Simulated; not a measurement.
## Simulated STM of H-type MoTe2, 2 layers, 3R stacking

Aim: Tersoff-Hamann images and vacuum spectra of H-type MoTe2, 2 layers, 3R stacking.

Main program and level: unnamed code; plane-wave DFT, r2SCAN-D4, built-in PAW, in the first sound run; inputs show where later runs differ.

### Step 1. The starting structure

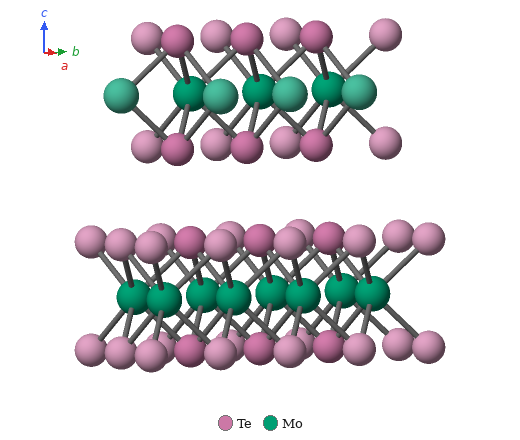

Start, viewed from the side, with the c axis up; tellurium pink, molybdenum teal. 1×3×1 cells are drawn. Some periodic images of atoms are drawn too.

The cell holds 6 atoms: 4 Te and 2 Mo. Cell: a = 3.550 Å, b = 3.550 Å, c = 52.648 Å, α = 90.0°, β = 90.0°, γ = 120.0°. Vacuum lies along c.

### Step 2. Relaxation

The starting cell is a guess, so the in-plane lattice and the atoms are relaxed first, with the slab cut off from its images along the normal.

Contents of input.yaml:

```yaml
crystal:
  lattice:
    - [3.55, 0.0, 0.0]
    - [-1.775, 3.0743901834, 0.0]
    - [0.0, 0.0, 52.6482052597]
  atoms:
    - { symbol: Te, position: [0.3333333333, 0.6666666667, 0.3969745958] }
    - { symbol: Mo, position: [0.0, 0.0, 0.432817248] }
    - { symbol: Te, position: [0.3333333333, 0.6666666667, 0.4686599003] }
    - { symbol: Te, position: [0.6666666667, 0.3333333333, 0.5313400997] }
    - { symbol: Mo, position: [0.3333333333, 0.6666666667, 0.567182752] }
    - { symbol: Te, position: [0.6666666667, 0.3333333333, 0.6030254042] }
  periodic: [true, true, false]
kpoints:
  mp_grid: { grid: [9, 9, 1] }
hamiltonian:
  xc: r2scan
  dispersion: d4
scf:
  occupations: { method: fermi_dirac, width: 0.05 }
  convergence: { dr2_threshold: 1.0e-09 }
relax:
  f_tol: 0.015
  max_steps: 90
  cell: {}
output:
  write_potential: true
  write_density: true
  volumetric_format: npy
```

Started as:

```sh
$ dft run input.yaml --threads 4 --pin off --max-ram 6144MiB --backend cpu --events-out ev --progress --plain --runs-dir out
```

Numbers of over 12 decimals in the logs are rounded to 6 here.

Output:

```text
Warning: relax.cell: scf.convergence.dr2_threshold = 1e-9 eV is looser than the 1.38042845272e-10 eV advised for a relaxation that steers and ends on the stress (1e-10 eV for each atom of the cell: 6, times the square of relax.cell.stress_2d_tol = 0.05 N/m over 20.8 Å (the atoms' height at the walk's start and 5 Å past either face), 2.398e-2 GPa, over a crystal's default 0.05). What an SCF threshold leaves in a stress goes as its square root, and in the free energy as the threshold itself, and one threshold admits the most on a small cell: [figures from the program's tests cut] Set scf.convergence.dr2_threshold to 1.38042845272e-10 eV or tighter. [rest of the remark cut]
Engine: dft, x86_64-unknown-linux-gnu
Pseudopotentials: kind: paw
Pseudopotential: Te, paw, valence charge 16, recommended cutoff 500 eV (meta_gga), Te.paw
Pseudopotential: Mo, paw, valence charge 14, recommended cutoff 500 eV (meta_gga), Mo.paw
Functional definition: r2SCAN
  parameter k0 = 0.174
  parameter k1 = 0.065
  parameter a1 = 4.9479
  exchange = r2scan_x(k0 = k0, k1 = k1, a1 = a1)
  correlation = r2scan_c
Crystal: 6 atoms, lattice volume = 574.607 Å³
Basis set: ecut = 500 eV, 14759 PW (Γ), exchange–correlation on 108×108×1536 points (64 copies of the dense FFT grid, shifted against one another)
Bands: 56, of which v1, the nominal top of the filled ones, is band 46 counted from 1 (45 counted from 0)
Symmetry: 6 space group operations
Space group: P3m1 (ITA 156), of the structure as read, at distance tolerance 8.3e-5 Å
k-points: 12 of 81 (time reversal used)
Non-local potential: Te, projectors of the file, l = 0: 2, l = 1: 2, l = 2: 2, l = 3: 2
Non-local potential: Mo, projectors of the file, l = 0: 3, l = 1: 2, l = 2: 2, l = 3: 1
PAW form: soft (Blöchl's): semilocal exchange-correlation on the pseudo side does not see the compensation charge
PAW frozen core: Te, regenerated for the run's functional (the file was generated under x = pbe(κ = 0.804, μ = 0.219515), c = pbe(β = 0.066725))
PAW frozen core: Mo, regenerated for the run's functional (the file was generated under x = pbe(κ = 0.804, μ = 0.219515), c = pbe(β = 0.066725))
PAW one-centre angular grid: Te, 590 points (default); XC on 160 Gauss nodes
PAW one-centre angular grid: Mo, 590 points (default); XC on 160 Gauss nodes
Initial density: superposition of atomic densities (neutral atoms: chi_scale 0, normalization atom), corrected by the library's trained network
Initial wavefunctions: pseudopotential atomic-orbital guess
Functional: x = r2scan, c = r2scan; τ floored in thin density (d = 2e-4 eV/Å³)
SCF iter   1: F=—  HF=-37916.831371 eV  |F-HF|=—  |Δ(HF+E_count)|=         —  Δρ=4.83e-3  dr2=3.66e-1  dr2_τ=4.45e-2  ethr=1.77e-3  ⟨swp⟩=19.0  Hψ=4538  notcnv=0
preconditioner: auto → Resta (q_TF=auto, 2.010 Å⁻¹)  ε∞=2.6  [insulator: Δε(μ)=0.961 eV  Ē_g=7.441 eV  σ=0.050 eV  W_gap=1.00  n_scr=32 (ndim 8)  ℏωp=9.3 eV  f_vac=0.718  D(μ)=0.00/eV (n_scr^D=0)  ε∞_Penn≈2.6  vacuum switching on, ρ_ref=4.0e-3 e/Å³]
SCF iter   2: F=—  HF=-37916.949699 eV  |F-HF|=—  |Δ(HF+E_count)|=   1.18e-1  Δρ=5.79e-3  dr2=8.76e-1  dr2_τ=4.38e-2  ethr=3.98e-4  ⟨swp⟩=4.3  Hψ=1523  notcnv=0  defer=24  recentre
SCF iter   3: F=—  HF=-37916.868860 eV  |F-HF|=—  |Δ(HF+E_count)|=   8.08e-2  Δρ=2.15e-3  dr2=2.66e-2  dr2_τ=4.53e-4  ethr=3.98e-4  ⟨swp⟩=3.8  Hψ=1121  notcnv=0  defer=24
SCF iter   4: F=—  HF=-37916.881133 eV  |F-HF|=—  |Δ(HF+E_count)|=   1.23e-2  Δρ=6.60e-4  dr2=3.77e-2  dr2_τ=3.55e-4  ethr=2.89e-5  ⟨swp⟩=4.1  Hψ=1680  notcnv=0  defer=24
SCF iter   5: F=—  HF=-37916.878517 eV  |F-HF|=—  |Δ(HF+E_count)|=   2.62e-3  Δρ=4.75e-4  dr2=3.67e-3  dr2_τ=1.29e-4  ethr=2.89e-5  ⟨swp⟩=2.5  Hψ=871  notcnv=0  defer=24
SCF iter   6: F=—  HF=-37916.878370 eV  |F-HF|=—  |Δ(HF+E_count)|=   1.47e-4  Δρ=7.83e-5  dr2=4.64e-5  dr2_τ=4.24e-6  ethr=3.98e-6  ⟨swp⟩=3.1  Hψ=1038  notcnv=0  defer=24
SCF iter   7: F=—  HF=-37916.878373 eV  |F-HF|=—  |Δ(HF+E_count)|=   2.24e-6  Δρ=5.79e-5  dr2=4.09e-5  dr2_τ=1.44e-6  ethr=5.04e-8  ⟨swp⟩=4.1  Hψ=1288  notcnv=0  defer=24
SCF iter   8: F=—  HF=-37916.878386 eV  |F-HF|=—  |Δ(HF+E_count)|=   1.37e-5  Δρ=3.35e-5  dr2=3.96e-5  dr2_τ=5.85e-7  ethr=4.45e-8  ⟨swp⟩=2.2  Hψ=846  notcnv=0  defer=24
SCF iter   9: F=—  HF=-37916.878381 eV  |F-HF|=—  |Δ(HF+E_count)|=   4.89e-6  Δρ=8.14e-6  dr2=4.96e-7  dr2_τ=1.23e-8  ethr=4.31e-8  ⟨swp⟩=2.6  Hψ=810  notcnv=0  defer=24
SCF iter  10: F=—  HF=-37916.878597 eV  |F-HF|=—  |Δ(HF+E_count)|=   2.16e-4  Δρ=2.87e-6  dr2=1.23e-7  dr2_τ=4.15e-9  ethr=5.39e-10  ⟨swp⟩=3.8  Hψ=1446  notcnv=0  defer=24
SCF iter  11: F=—  HF=-37916.878597 eV  |F-HF|=—  |Δ(HF+E_count)|=   2.11e-8  Δρ=2.98e-6  dr2=1.87e-7  dr2_τ=8.26e-9  ethr=1.34e-10  ⟨swp⟩=3.2  Hψ=1212  notcnv=0  defer=24
SCF iter  12: F=—  HF=-37916.878597 eV  |F-HF|=—  |Δ(HF+E_count)|=   1.44e-8  Δρ=8.40e-7  dr2=6.22e-9  dr2_τ=4.72e-10  ethr=1.34e-10  ⟨swp⟩=2.7  Hψ=891  notcnv=0  defer=24
SCF iter  13: F=—  HF=-37916.878597 eV  |F-HF|=—  |Δ(HF+E_count)|=   3.89e-9  Δρ=5.15e-7  dr2=4.41e-9  dr2_τ=2.12e-10  ethr=6.76e-12  ⟨swp⟩=3.5  Hψ=1106  notcnv=0  defer=24
SCF iter  14: F=—  HF=-37916.878597 eV  |F-HF|=—  |Δ(HF+E_count)|=  6.84e-10  Δρ=2.64e-7  dr2=1.82e-9  dr2_τ=1.13e-11  ethr=4.79e-12  ⟨swp⟩=2.9  Hψ=844  notcnv=0  defer=24
SCF iter  15: F=-37916.878597 eV  HF=-37916.878597 eV  |F-HF|=2.40e-10  |Δ(HF+E_count)|=  3.20e-10  Δρ=1.61e-7  dr2=1.51e-10  dr2_τ=1.26e-11  ethr=1.09e-12  ⟨swp⟩=11.5  Hψ=4238  notcnv=0
SCF 1 converged in 15 iterations: F = -37916.878597 eV  dr2 = 1.51e-10
  greatest PAW one-centre occupation: 0.997 electrons in one spin orbital (limit 2), on the Te atom at site 3 (counted from 0), in its partial waves of l = 2
relax step   1: F+E_penalty+E_count = -37916.87859735 eV  Δ(F+E_penalty+E_count) = +0.000e0 eV  max|allowed force component| = 1.332e0 eV/Å  Δτ_max = 0.0000 Å  P = -4.447 N/m  Ω = 574.607 Å³  fix = [c, alpha, beta]  reactions: c -0.000 N/m  (15 SCF iters, accepted)
Crystal: 6 atoms, lattice volume = 572.031 Å³
Basis set: ecut = 500 eV, 14699 PW (Γ), exchange–correlation on 108×108×1536 points (64 copies of the dense FFT grid, shifted against one another)
Initial density: handed on by an earlier stage of this run
Initial wavefunctions: those handed on with the density
iter 1 solved again at ethr=6.39e-4 eV; its pass at ethr=3.10e-3 eV (dr2=5.88e-1 eV) is discarded
SCF iter   1: F=—  HF=-37915.917984 eV  |F-HF|=—  |Δ(HF+E_count)|=         —  Δρ=7.42e-3  dr2=5.93e-1  dr2_τ=1.15e0  ethr=6.39e-4  ⟨swp⟩=2.6  Hψ=4307  notcnv=0
[...]
SCF iter  12: F=—  HF=-37917.131704 eV  |F-HF|=—  |Δ(HF+E_count)|=   7.21e-8  Δρ=2.09e-6  dr2=9.83e-8  dr2_τ=4.75e-9  ethr=1.81e-10  ⟨swp⟩=3.2  Hψ=1007  notcnv=0  defer=26
SCF iter  13: F=—  HF=-37917.131704 eV  |F-HF|=—  |Δ(HF+E_count)|=   8.58e-9  Δρ=7.87e-7  dr2=1.33e-8  dr2_τ=4.66e-10  ethr=1.07e-10  ⟨swp⟩=2.6  Hψ=852  notcnv=0  defer=26
SCF iter  14: F=—  HF=-37917.131704 eV  |F-HF|=—  |Δ(HF+E_count)|=   4.13e-9  Δρ=3.05e-7  dr2=1.51e-9  dr2_τ=9.12e-11  ethr=1.44e-11  ⟨swp⟩=3.1  Hψ=1050  notcnv=0  defer=26
SCF iter  15: F=-37917.131704 eV  HF=-37917.131704 eV  |F-HF|=0.00e0  |Δ(HF+E_count)|=   1.16e-9  Δρ=1.22e-7  dr2=2.28e-10  dr2_τ=3.44e-12  ethr=1.09e-12  ⟨swp⟩=11.8  Hψ=4424  notcnv=0
SCF 3 converged in 15 iterations: F = -37917.131704 eV  dr2 = 2.28e-10
relax step   3: F+E_penalty+E_count = -37917.13170412 eV  Δ(F+E_penalty+E_count) = -2.307e-1 eV  max|allowed force component| = 1.797e-1 eV/Å  Δτ_max = 0.1914 Å  P = -0.966 N/m  Ω = 575.181 Å³  energy of the carried Pulay correction = -3.029e-5 eV  fix = [c, alpha, beta]  reactions: c -0.000 N/m  (15 SCF iters, accepted)
[...]
relax step   4: F+E_penalty+E_count = -37917.13743394 eV  Δ(F+E_penalty+E_count) = -5.730e-3 eV  max|allowed force component| = 2.326e-2 eV/Å  Δτ_max = 0.0486 Å  P = -0.055 N/m  Ω = 574.163 Å³  energy of the carried Pulay correction = +2.345e-5 eV  fix = [c, alpha, beta]  reactions: c -0.000 N/m  (12 SCF iters, accepted)
[...]
relax step   5: F+E_penalty+E_count = -37917.13764309 eV  Δ(F+E_penalty+E_count) = -2.092e-4 eV  max|allowed force component| = 2.445e-2 eV/Å  Δτ_max = 0.0443 Å  P = +0.041 N/m  Ω = 573.547 Å³  energy of the carried Pulay correction = +5.594e-5 eV  fix = [c, alpha, beta]  reactions: c +0.000 N/m  (13 SCF iters, accepted)
[...]
relax step   6: F+E_penalty+E_count = -37917.13785803 eV  Δ(F+E_penalty+E_count) = -2.149e-4 eV  max|allowed force component| = 7.958e-3 eV/Å  Δτ_max = 0.0132 Å  P = -0.001 N/m  Ω = 573.957 Å³  energy of the carried Pulay correction = +3.431e-5 eV  fix = [c, alpha, beta]  reactions: c -0.000 N/m  (12 SCF iters, accepted)
Initial wavefunctions: pseudopotential atomic-orbital guess (no wavefunctions were taken with the density)
iter 1 solved again at ethr=4.08e-8 eV; its pass at ethr=3.10e-3 eV (dr2=3.75e-5 eV) is discarded
SCF iter   1: F=—  HF=-37917.137617 eV  |F-HF|=—  |Δ(HF+E_count)|=         —  Δρ=8.05e-7  dr2=9.55e-10  dr2_τ=2.27e-9  ethr=4.08e-8  ⟨swp⟩=7.2  Hψ=7677  notcnv=0
eigensolver tolerance schedule: the retry pair's looser diagonalisation over-reported the residual by 39297.37 of it (diagonalisation noise at 1.07 of the residual, at the tolerance the schedule requests for it); recorded, not acted on — ethr = c·dr2/N_el stays at c = 1.0e-1
preconditioner: auto → Resta (q_TF=auto, 2.011 Å⁻¹)  ε∞=2.5  [insulator: Δε(μ)=1.098 eV  Ē_g=7.672 eV  σ=0.050 eV  W_gap=1.00  n_scr=32 (ndim 8)  ℏωp=9.3 eV  f_vac=0.719  D(μ)=0.00/eV (n_scr^D=0)  ε∞_Penn≈2.5  vacuum switching on, ρ_ref=4.3e-3 e/Å³]
SCF iter   2: F=—  HF=-37917.137830 eV  |F-HF|=—  |Δ(HF+E_count)|=   2.14e-4  Δρ=5.03e-7  dr2=1.92e-9  dr2_τ=5.53e-10  ethr=1.04e-12  ⟨swp⟩=7.0  Hψ=2948  notcnv=0
SCF iter   3: F=-37917.137830 eV  HF=-37917.137830 eV  |F-HF|=1.75e-10  |Δ(HF+E_count)|=  1.60e-10  Δρ=3.44e-7  dr2=3.22e-10  dr2_τ=1.50e-10  ethr=1.04e-12  ⟨swp⟩=17.1  Hψ=5552  notcnv=0
SCF 7 converged in 3 iterations: F = -37917.137830 eV  dr2 = 3.22e-10
relax step   7: F+E_penalty+E_count = -37917.13783032 eV  Δ(F+E_penalty+E_count) = +2.771e-5 eV  max|allowed force component| = 7.961e-3 eV/Å  Δτ_max = 0.0000 Å  P = -0.001 N/m  Ω = 573.957 Å³  fix = [c, alpha, beta]  reactions: c -0.000 N/m  stress off target by 1.23e-3 N/m on what of the cell is left free  SCF on the basis re-selected at this cell (its energy is not comparable with the rows above)  (3 SCF iters)
basis re-selected at this cell: Δ(F+E_penalty+E_count) = +2.771e-5 eV, ΔP = +0.000 N/m vs the last step (what re-selecting the basis moved, of the pressure what is left beyond the Pulay correction that the steps carried, after the strain that the cell walked since its last selection, with what the two solves' SCF thresholds leave and, on support functions, any second-order correction that the steps lacked; it is no m [...]
WARN: The output density's exchange-correlation potential varies sharply where the density is thin. Do not read a vacuum level from v_tot or v_xc, or from such a field of the output density. On a cell that repeats whose density bears no net charge and no dipole along the vacuum's axis use v_es (v_loc + v_h of the components); under efield.dipole_correction with no amplitude use v_es + v_field, which holds any externa [...]
SCF converged after 3 iterations
Free energy (F): -37917.137830 eV
Harris-Foulkes:  -37917.137830 eV  (|F-HF|=1.75e-10)
Internal energy: -37917.137828 eV  (E = F + TS)
E sigma→0 (E₀):  -37917.137829 eV
Entropy (-TS):   -0.000002 eV (-0.000 meV/atom)
Fermi energy:    -4.457063 eV
--- Per-component energies (eV) ---
  E_band       = -2805.034604
  E_kinetic    = 1604.885325
  E_local      = -615889.978977  (includes V_loc(G=0)·N_el)
  E_nonlocal   = -953.579665
  E_hartree    = 307594.952778
  E_xc         = -818.213406
  E_vxc        = -959.686557  (∫ρ·V_xc dr)
  E_paw        = -25182.394883  (= ΣΔE_a)
  E_vpaw       = -1857.844732  (= ΣTr[D̂ρ^β])
  E_aug_tail   = -0.000151  (compensation charges beyond the density's cutoff)
  E_vtau       = 61.263760  (kinetic-family band-sum trace: ∫τ·v_τ [+ j·A + Jᵃ·Aᵃ] dr)
  E_ewald      = 295727.406817
  E_disp       = -0.912679  (pairwise vdW)
  E_core_change = 0.697015  (= ΣΔE_core)
  E_smearing   = -0.000002  (= −TS)
  E_closure    = -0.000000  (closes the sum)
  Σ components = -37917.137830   (vs F -37917.137830, Δ=0.00e0)
--- Forces (eV/Å), atoms counted from 1 ---
  atom   1  Te     0.00000000    -0.00000000    -0.00103521
  atom   2  Mo     0.00000000     0.00000000    -0.00796054
  atom   3  Te     0.00000000     0.00000000     0.00534008
  atom   4  Te     0.00000000    -0.00000000    -0.00258800
  atom   5  Mo     0.00000000     0.00000000     0.00400013
  atom   6  Te     0.00000000    -0.00000000     0.00224603
  max |Σ_I F_I| component: 2.48e-6 eV/Å
--- 2D stress c σ (N/m, compression-positive) ---
       -0.001228      -0.000000      -0.000000
        0.000000      -0.001228      -0.000000
       -0.000000      -0.000000      -0.000000
  P = ½ c Tr σ = -0.0012 N/m
--- Band table (eV; the first three rows and the last of 12) ---
  k-point 0: bands = [... 42 lower, -6.0206, -6.0206, -5.6178, -5.0208, -1.9049, -1.9049, -1.8179, -1.8179, ... 6 higher]
  k-point 1: bands = [... 42 lower, -6.0496, -5.7719, -5.6065, -5.1033, -2.4321, -2.3886, -2.3486, -2.2482, ... 6 higher]
  k-point 2: bands = [... 42 lower, -6.3148, -5.9589, -5.7943, -5.5945, -3.3675, -3.1207, -2.7466, -2.6886, ... 6 higher]
  k-point 11: bands = [... 42 lower, -6.9599, -6.8820, -5.0730, -5.0156, -3.9177, -3.8747, -3.0461, -3.0088, ... 6 higher]
  the weakly bound empty levels are not read free of the cell's end (no_gap_told)
--- Relaxed structure (6 steps of the walk, 6 accepted, 1 SCFs on fresh bases) ---
  F+E_penalty+E_count = -37917.13783032 eV   max|allowed force component| = 7.961e-3 eV/Å   (the final SCF, on the basis selected at the relaxed cell)
  cell:  # Å, volume = 573.9569 Å³
    - [3.547991, 0, 0]
    - [-1.773996, 3.072651, 0]
    - [0, 0, 52.6482052597]
  atoms:
    - { symbol: Te, position: [0.333333, 0.666667, 0.398027] }
    - { symbol: Mo, position: [-1.9753904924037077e-17, -2.4671622769088907e-17, 0.432058] }
    - { symbol: Te, position: [0.333333, 0.666667, 0.466058] }
    - { symbol: Te, position: [0.666667, 0.333333, 0.533928] }
    - { symbol: Mo, position: [0.333333, 0.666667, 0.567962] }
    - { symbol: Te, position: [0.666667, 0.333333, 0.601967] }
```

Wall time 1.7 min (4 threads of Intel Xeon 6975P-C (Granite Rapids), shared host); peak memory 2.2 GiB.

Relaxation path:

```tsv
step	energy less that of the first step (eV)	largest force component (eV/Å)	volume (Å³)
1	0.0000	1.3324	574.61
2	-0.0224	1.4890	572.03
3	-0.2531	0.1797	575.18
4	-0.2588	0.0233	574.16
5	-0.2590	0.0244	573.55
6	-0.2593	0.0080	573.96
7*	-0.2592	0.0080	573.96
```

Relaxation steps marked * repeat the geometry before them on a plane-wave basis chosen anew for their cell, so energy and pressure can jump there.

Forces are held to the 6 operations that the run works with; a distortion that breaks them can't arise in this run.

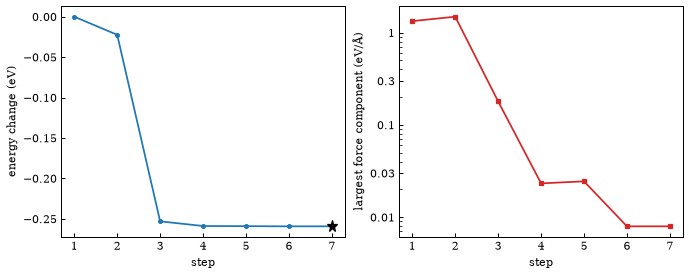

Energy and largest force along the relaxation. Stars mark steps on a basis chosen anew.

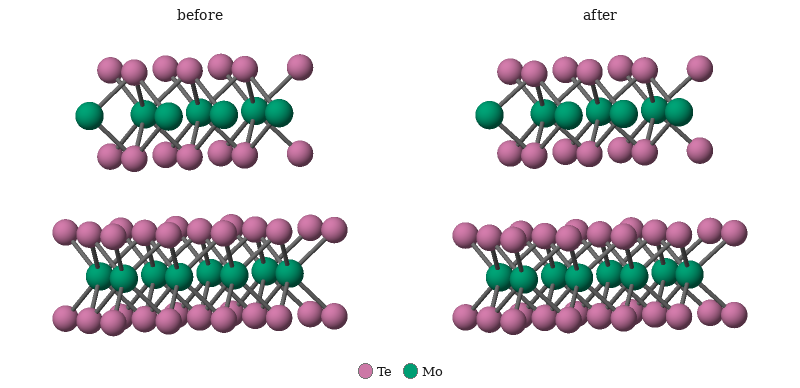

Before and after, at one scale.

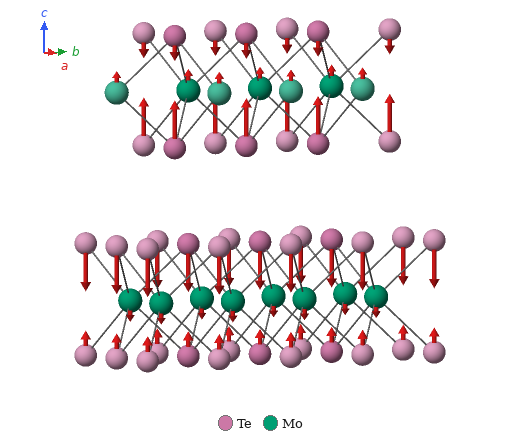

Displacements in the relaxation, exaggerated, measured against the changing cell; the longest in the cell stands for 0.14 Å. 1×3×1 cells are drawn. Some periodic images of atoms are drawn too.

```tsv
cell as run	before	after	change
a (Å)	3.550	3.548	-0.1 %
b (Å)	3.550	3.548	-0.1 %
```

The atoms that moved most (Å, along periodic axes as changes of fractional coordinates times the final cell, across vacuum about the mean position):

```tsv
atom	dx	dy	dz	length
Te3	0.000	0.000	-0.137	0.137
Te4	0.000	0.000	0.136	0.136
Te6	0.000	0.000	-0.056	0.056
Te1	0.000	0.000	0.055	0.055
Mo5	0.000	0.000	0.041	0.041
Mo2	0.000	0.000	-0.040	0.040
```

Final coordinates:

```xyz
6
Lattice="3.5480 0.0000 0.0000 -1.7740 3.0727 0.0000 0.0000 0.0000 52.6482" Properties=species:S:1:pos:R:3
Te    0.0000    2.0484   20.9554
Mo    0.0000    0.0000   22.7471
Te    0.0000    2.0484   24.5371
Te    1.7740    1.0242   28.1104
Mo    0.0000    2.0484   29.9022
Te    1.7740    1.0242   31.6925
```

The lattice constant a goes from 3.550 to 3.548 Å.

(Continued in part 2 of 3.)

[Logs are printed without paths, hosts, clocks, repeated set-up lines and the standing remarks that a program may print on its own settings, such as how far it seeks lower states.]

[Hosts, paths, dates, database ids (printed as entryN), source tags and the programs' standing remarks are cut or masked in the printed files.]
